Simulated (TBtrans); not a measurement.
# Eigenchannels: BN in line between two Os chains

The transmission of BN in line between two Os chains is taken apart here into eigenchannels, independent ways through the junction (PBEsol in SIESTA and TBtrans, SZP basis). They are numbered by size at each energy, so that one number can stand for different waves at different energies. Spin–orbit coupling is left out. Both spins are treated alike.

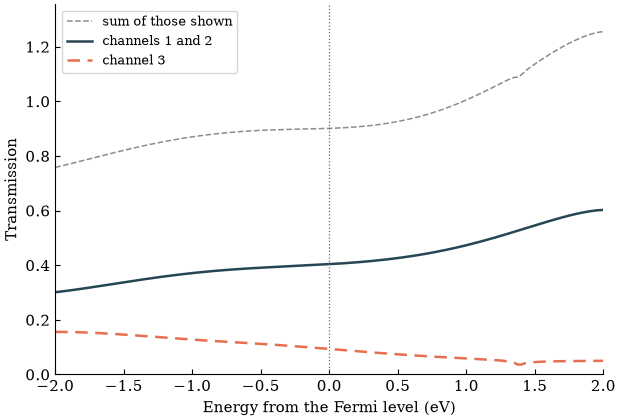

At the Fermi level channel 1, channel 2 and channel 3 pass 0.40, 0.40 and 0.09 of an electron wave for each spin. The leads are straight, evenly spaced chains, which a free chain of such atoms needn't be.

Unless a measurement is named, the values are calculated.

The run (TBtrans, transmission, PBEsol, BOs12N, 14 atoms, k-mesh 1×1×2, basis SZP, transverse mesh 1×1) took 1.3 s on 4 MPI ranks of Arm Neoverse V2, shared host. The earlier runs whose files it reads are not counted.
